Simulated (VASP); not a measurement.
## Potential calculation, with input and output: LiF

System: LiF (Fm-3m, 2 atoms in the cell).
Method: Kohn-Sham DFT of a periodic cell, r2SCAN, VASP PAW PBE potentials, recommended, no spin polarisation (VASP 6.6.1).

The structure was built on a prototype by a generator; it need not be a known phase.

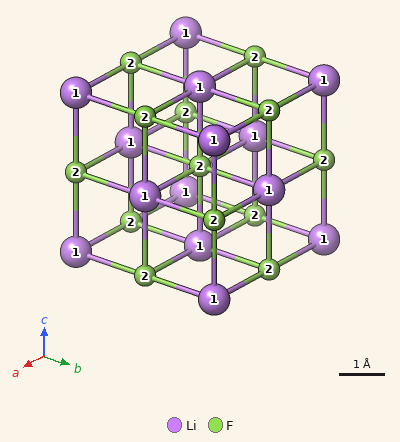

Fig. 1: The structure as given in the input (ball-and-stick view of the cell 4 times as large as that of the calculation, set on its symmetry axes, seen at an oblique angle; atoms are numbered from 1 in the order of the input). Near neighbours in the crystal (not all of them lie inside the picture): Li has 6 F at 1.99 Å; F has 6 Li at 1.99 Å.

INCAR:
```
SYSTEM = LiF
ALGO = Normal
EDIFF = 1E-6
ENCUT = 520
ISIF = 2
ISMEAR = 0
LASPH = .TRUE.
LCHARG = .TRUE.
LMIXTAU = .TRUE.
LREAL = .FALSE.
LVHAR = .TRUE.
LWAVE = .FALSE.
METAGGA = R2SCAN
NELM = 80
PREC = Accurate
SIGMA = 0.02
```

KPOINTS:
```
k-points
0
G
  12 12 12
  0 0 0
```

POSCAR:
```
LiF                                     
1.0
    0.0000000000      1.9868276912      1.9868276912
    1.9868276912     -0.0000000000      1.9868276912
    1.9868276912      1.9868276912      0.0000000000
  Li              F             
     1     1
Direct
     1.0000000000000000    0.0000000000000000    0.0000000000000000
     0.5000000000000000    0.5000000000000000    0.5000000000000000
```

Run on 1 thread of Intel Xeon @ 2.50GHz (Skylake/Cascade Lake), 144 GiB of memory available, shared host.

Run as:
```bash
cat potpaw_PBE.64/Li_sv/POTCAR potpaw_PBE.64/F/POTCAR > POTCAR
mpirun -np 1 vasp_std > vasp.out
```

OSZICAR:
```
N       E                     dE             d eps       ncg     rms          rms(c)
DAV:   1     0.270001144676E+02    0.27000E+02   -0.60716E+03  1344   0.117E+03
DAV:   2    -0.140167826248E+02   -0.41017E+02   -0.40511E+02  1439   0.219E+02
DAV:   3    -0.149623068979E+02   -0.94552E+00   -0.94342E+00  1766   0.322E+01
DAV:   4    -0.149726770908E+02   -0.10370E-01   -0.10364E-01  1807   0.307E+00
DAV:   5    -0.149727491572E+02   -0.72066E-04   -0.72064E-04  1775   0.160E-01    0.389E+00
DAV:   6    -0.118718237763E+02    0.31009E+01   -0.46447E-01  1742   0.702E+00    0.189E+00
DAV:   7    -0.130325237170E+02   -0.11607E+01   -0.32516E+00  1465   0.159E+01    0.293E+00
DAV:   8    -0.119933715183E+02    0.10392E+01   -0.45304E-01  1334   0.655E+00    0.138E+00
DAV:   9    -0.117595820073E+02    0.23379E+00   -0.51777E-01  1304   0.742E+00    0.107E+00
DAV:  10    -0.118973987636E+02   -0.13782E+00   -0.22442E-01  1296   0.538E+00    0.709E-02
DAV:  11    -0.119023673152E+02   -0.49686E-02   -0.33113E-03  1306   0.904E-01    0.840E-02
DAV:  12    -0.119022577627E+02    0.10955E-03   -0.31280E-03  1349   0.643E-01    0.923E-02
DAV:  13    -0.119025812027E+02   -0.32344E-03   -0.11582E-03  1313   0.427E-01    0.131E-02
DAV:  14    -0.119027816550E+02   -0.20045E-03   -0.76976E-05  1305   0.135E-01    0.217E-03
DAV:  15    -0.119027813397E+02    0.31533E-06   -0.95267E-07  1775   0.135E-02
   1 F= -.11902781E+02 E0= -.11902781E+02  d E =-.107369E-61
```

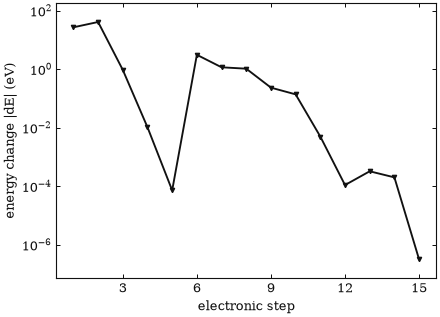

Fig. 2: Convergence of the self-consistent field: energy change |dE| against the electronic step. It takes 15 electronic steps. The density is held fixed in the first few steps, and dE rises again when its update begins.

Parts of OUTCAR:
```
SYSTEM = LiF
   EDIFF = 1E-6
   ENCUT = 520
   ISIF = 2
   ISMEAR = 0
   LASPH = .TRUE.
   LREAL = .FALSE.
   METAGGA = R2SCAN
   NELM = 80
   PREC = Accurate

 ion  position               nearest neighbor table
   1  0.000  0.000  0.000-   2 1.99   2 1.99   2 1.99   2 1.99   2 1.99   2 1.99
   2  0.500  0.500  0.500-   1 1.99   1 1.99   1 1.99   1 1.99   1 1.99   1 1.99

  LATTYP: Found a face centered cubic cell.
 ALAT       =     3.9736553824

  Lattice vectors:

 A1 = (   0.0000000000,   1.9868276912,   1.9868276912)
 A2 = (   1.9868276912,   0.0000000000,   1.9868276912)
 A3 = (   1.9868276912,   1.9868276912,   0.0000000000)

Analysis of symmetry for initial positions (statically):
=====================================================================
 Subroutine PRICEL returns:
 Original cell was already a primitive cell.

 Routine SETGRP: Setting up the symmetry group for a
 face centered cubic supercell.

 Subroutine GETGRP returns: Found 48 space group operations
 (whereof 48 operations were pure point group operations)
 out of a pool of 48 trial point group operations.

The static configuration has the point symmetry O_h .

Analysis of symmetry for dynamics (positions and initial velocities):
=====================================================================
 Subroutine PRICEL returns:
 Original cell was already a primitive cell.

 Routine SETGRP: Setting up the symmetry group for a
 face centered cubic supercell.

 Subroutine GETGRP returns: Found 48 space group operations
 (whereof 48 operations were pure point group operations)
 out of a pool of 48 trial point group operations.

The dynamic configuration has the point symmetry O_h .

 Subroutine INISYM returns: Found 48 space group operations
 (whereof 48 operations are pure point group operations),
 and found     1 'primitive' translations

----------------------------------------------------------------------------------------

                                     Primitive cell

  volume of cell :      15.6859

  direct lattice vectors                    reciprocal lattice vectors
     0.000000000  1.986827691  1.986827691    -0.251657455  0.251657455  0.251657455
     1.986827691  0.000000000  1.986827691     0.251657455 -0.251657455  0.251657455
     1.986827691  1.986827691  0.000000000     0.251657455  0.251657455 -0.251657455

  length of vectors
     2.809798667  2.809798667  2.809798667     0.435883498  0.435883498  0.435883498

  position of ions in fractional coordinates (direct lattice)
     0.000000000  0.000000000  0.000000000
     0.500000000  0.500000000  0.500000000

  ion indices of the primitive-cell ions
   primitive index   ion index
                 1           1
                 2           2

----------------------------------------------------------------------------------------

 KPOINTS: k-points

Automatic generation of k-mesh.
 Grid dimensions read from file:
 generate k-points for:   12   12   12

 Generating k-lattice:

  Cartesian coordinates                     Fractional coordinates (reciprocal lattice)
    -0.020971455  0.020971455  0.020971455     0.083333333  0.000000000  0.000000000
     0.020971455 -0.020971455  0.020971455     0.000000000  0.083333333  0.000000000
     0.020971455  0.020971455 -0.020971455     0.000000000  0.000000000  0.083333333

  Length of vectors
     0.036323625  0.036323625  0.036323625

  Shift w.r.t. Gamma in fractional coordinates (k-lattice)
     0.000000000  0.000000000  0.000000000

 Subroutine IBZKPT returns following result:
 ===========================================

 Found     72 irreducible k-points:

 Following reciprocal coordinates:
            Coordinates               Weight
  0.000000  0.000000  0.000000      1.000000
  0.083333  0.000000  0.000000      8.000000
  0.166667  0.000000  0.000000      8.000000
  0.250000  0.000000  0.000000      8.000000
  0.333333  0.000000  0.000000      8.000000
  0.416667  0.000000  0.000000      8.000000
  0.500000  0.000000  0.000000      4.000000
  0.083333  0.083333  0.000000      6.000000
  0.166667  0.083333  0.000000     24.000000
  0.250000  0.083333  0.000000     24.000000
  0.333333  0.083333  0.000000     24.000000
  0.416667  0.083333  0.000000     24.000000
  0.500000  0.083333  0.000000     24.000000
 -0.416667  0.083333  0.000000     24.000000
 -0.333333  0.083333  0.000000     24.000000
 -0.250000  0.083333  0.000000     24.000000
 -0.166667  0.083333  0.000000     24.000000
 -0.083333  0.083333  0.000000     12.000000
  0.166667  0.166667  0.000000      6.000000
  0.250000  0.166667  0.000000     24.000000
  0.333333  0.166667  0.000000     24.000000
  0.416667  0.166667  0.000000     24.000000
  0.500000  0.166667  0.000000     24.000000
 -0.416667  0.166667  0.000000     24.000000
 [... further k-points ...]
   k-points           NKPTS =     72   k-points in BZ     NKDIM =     72   number of bands    NBANDS=      9
   number of dos      NEDOS =    301   number of ions     NIONS =      2
   total plane-waves  NPLWV =  13824
   dimension x,y,z NGX =    24 NGY =   24 NGZ =   24
   dimension x,y,z NGXF=    48 NGYF=   48 NGZF=   48
   ions per type =               1   1
   NGX,Y,Z   is equivalent  to a cutoff of  14.20, 14.20, 14.20 a.u.
   NGXF,Y,Z  is equivalent  to a cutoff of  28.40, 28.40, 28.40 a.u.
 SYSTEM =  LiF
   PREC   = accura    normal or accurate (medium, high low for compatibility)
   ISTART =      0    job   : 0-new  1-cont  2-samecut
   ICHARG =      2    charge: 1-file 2-atom 10-const
   ISPIN  =      1    spin polarized calculation?
   LNONCOLLINEAR =      F non collinear calculations
   LSORBIT =      F    spin-orbit coupling
   LASPH  =      T    aspherical Exc in radial PAW
   ENCUT  =  520.0 eV  38.22 Ry    6.18 a.u.   5.22  5.22  5.22*2*pi/ulx,y,z
   NELM   =     80;   NELMIN=  2; NELMDL= -5     # of ELM steps
   EDIFF  = 0.1E-05   stopping-criterion for ELM
   LREAL  =      F    real-space projection
   EDIFFG = 0.1E-04   stopping-criterion for IOM
   NSW    =      0    number of steps for IOM
   IBRION =     -1    ionic relax: 0-MD 1-quasi-New 2-CG
   NFREE  =      0    steps in history (QN), initial steepest desc. (CG)
   ISIF   =      2    stress and relaxation
   ISYM   =      2    0-nonsym 1-usesym 2-fastsym
   POTIM  = 0.5000    time-step for ionic-motion
   TEBEG  =    0.0;   TEEND  =   0.0 temperature during run
   PSTRESS=    0.0 pullay stress
   NELECT =      10.0000    total number of electrons
   NUPDOWN=      -1.0000    fix difference up-down
   EMIN   =  10.00;   EMAX   =-10.00  energy-range for DOS
   EFERMI =   0.00;   METHOD = LEGACY
   ISMEAR =     0;   SIGMA  =   0.02  broadening in eV -4-tet -1-fermi 0-gaus
   EFERMI_NEDOS =   21; number of points for ismear=-14 and -15
   IALGO  =     38    algorithm
   IMIX   =      4    mixing-type and parameters
     AMIX     =   0.40;   BMIX     =  1.00
     AMIX_MAG =   1.60;   BMIX_MAG =  1.00
  volume/ion in A,a.u.               =       7.84        52.93
  Fermi-wavevector in a.u.,A,eV,Ry     =   1.408979  2.662585 27.010596  1.985223
  Thomas-Fermi vector in A             =   2.531082
   LORBIT       =      0    0 simple, 1 ext, 2 COOP (PROOUT), +10 PAW based schemes
   METAGGA = R2SCAN    functional components
   LHFCALC =     F    Hartree Fock is set to
   AEXX    =    0.0000 exact exchange contribution
   IVDW    =     0    specifies the selected vdW correction
   LEPSILON=     F    determine dielectric tensor
   LRPA    =     F    only Hartree local field effects (RPA)
 non-spin polarized calculation
 Gauss-broadening in eV      SIGMA  =   0.02
  energy-cutoff  :      520.00
  volume of cell :       15.69
 maximum number of plane-waves:       444
 NGX is ok and might be reduce to    24
   NGX = 11   NGY = 11   NGZ = 11

 number of electron      10.0000000 magnetization

 number of electron       9.9999999 magnetization

 Free energy of the ion-electron system (eV)
  ---------------------------------------------------
  ext. energy  EPLUGINS =         0.00000000
  ---------------------------------------------------
  free energy    TOTEN  =       -11.90278134 eV

  energy without entropy =      -11.90278134  energy(sigma->0) =      -11.90278134

 E-fermi :  -1.1601     XC(G=0): -10.7642     alpha+bet :-13.6499

 val. band max:       -1.3898483343   @ k =   0.0000   0.0000   0.0000
 cond. band min:       9.2797783886   @ k =   0.0000   0.0000   0.0000
 fundamental gap:     10.6696267228
 Fermi energy:        -1.1601101978

 k-point     1 :       0.0000    0.0000    0.0000
  band No.  band energies     occupation
      1     -43.3740      2.00000
      2     -22.5992      2.00000
      3      -1.3899      2.00000
      4      -1.3899      2.00000
      5      -1.3898      2.00000
      6       9.2798      0.00000
      7      24.5031      0.00000
      8      24.5031      0.00000
      9      24.5031      0.00000

 k-point     2 :       0.0833    0.0000    0.0000
  band No.  band energies     occupation
      1     -43.3695      2.00000
      2     -22.5716      2.00000
      3      -1.5960      2.00000
      4      -1.4080      2.00000
      5      -1.4080      2.00000
      6       9.4782      0.00000
      7      22.1699      0.00000
      8      23.7193      0.00000
      9      23.7198      0.00000

 k-point     3 :       0.1667    0.0000    0.0000
  band No.  band energies     occupation
      1     -43.3571      2.00000
      2     -22.4943      2.00000
      3      -2.1281      2.00000
      4      -1.4569      2.00000
      5      -1.4569      2.00000
      6       9.9608      0.00000
      7      19.8343      0.00000
      8      22.4262      0.00000
      9      22.4268      0.00000

 k-point     4 :       0.2500    0.0000    0.0000
  band No.  band energies     occupation
      1     -43.3401      2.00000
      2     -22.3859      2.00000
      3      -2.7977      2.00000
      4      -1.5220      2.00000
      5      -1.5220      2.00000
      6      10.4488      0.00000
      7      18.2361      0.00000
      8      21.1858      0.00000
      9      21.1865      0.00000

 k-point     5 :       0.3333    0.0000    0.0000
  band No.  band energies     occupation
      1     -43.3231      2.00000
      2     -22.2735      2.00000
      3      -3.4186      2.00000
      4      -1.5853      2.00000
      5      -1.5853      2.00000
      6      10.6976      0.00000
      7      17.4524      0.00000
      8      20.2112      0.00000
      9      20.2119      0.00000

 [... the levels of 18 k-points are left out ...]

 k-point    24 :      -0.4167    0.1667    0.0000
  band No.  band energies     occupation
      1     -43.3007      2.00000
      2     -22.0806      2.00000
      3      -3.8669      2.00000
      4      -2.3750      2.00000
      5      -1.7762      2.00000
      6      11.8247      0.00000
      7      16.3124      0.00000
      8      19.7010      0.00000
      9      19.8452      0.00000

 [... further k-points ...]

------------------------ aborting loop because EDIFF is reached ----------------------------------------

  FORCE on cell =-STRESS in cart. coord.  units (eV):
  Direction    XX          YY          ZZ          XY          YZ          ZX
  --------------------------------------------------------------------------------------
  -------------------------------------------------------------------------------------
  Total        0.0398734      0.0398734      0.0398734      0.0000000      0.0000000      0.0000000
  in kB        4.0727073      4.0727073      4.0727073      0.0000000      0.0000000      0.0000000
  external PRESSURE =       4.0727073 kB  Pullay stress =       0.0000000 kB

 VOLUME and BASIS-vectors are now :
 -----------------------------------------------------------------------------
  energy-cutoff  :      520.00
  volume of cell :       15.69
      direct lattice vectors                 reciprocal lattice vectors
     0.000000000  1.986827691  1.986827691    -0.251657455  0.251657455  0.251657455
     1.986827691  0.000000000  1.986827691     0.251657455 -0.251657455  0.251657455
     1.986827691  1.986827691  0.000000000     0.251657455  0.251657455 -0.251657455

 POSITION                                       TOTAL-FORCE (eV/Angst)
 -----------------------------------------------------------------------------------
      0.00000      0.00000      0.00000        -0.000000     -0.000000      0.000000
      1.98683      1.98683      1.98683         0.000000      0.000000      0.000000
 -----------------------------------------------------------------------------------
    total drift:                               -0.000000     -0.000000      0.000000

  FREE ENERGIE OF THE ION-ELECTRON SYSTEM (eV)
  ---------------------------------------------------
  free  energy   TOTEN  =       -11.9027813397 eV

  energy  without entropy=      -11.9027813397  energy(sigma->0) =      -11.90278134
```

CONTCAR:
```
LiF
   1.00000000000000
     0.0000000000000000    1.9868276912000000    1.9868276912000000
     1.9868276912000000    0.0000000000000000    1.9868276912000000
     1.9868276912000000    1.9868276912000000    0.0000000000000000
  Li              F
     1     1
Direct
     0.0000000000000000    0.0000000000000000    0.0000000000000000
     0.5000000000000000    0.5000000000000000    0.5000000000000000

  0.00000000E+00  0.00000000E+00  0.00000000E+00
  0.00000000E+00  0.00000000E+00  0.00000000E+00
```

Summary:

| quantity | value |
| --- | --- |
| outcome | converged |
| space group (tolerance 0.01 Å) | Fm-3m (225) |
| electrons treated | 10 |
| free energy | −11.9028 eV |
| Fermi energy of the self-consistent step | −1.160 eV |
| gap on the k-point mesh | 10.67 eV |
| pressure | 0.41 GPa |
| largest force (length of the vector) | under 0.001 eV/Å |
| wall time | 36 s |
| peak memory | 0.14 GiB |
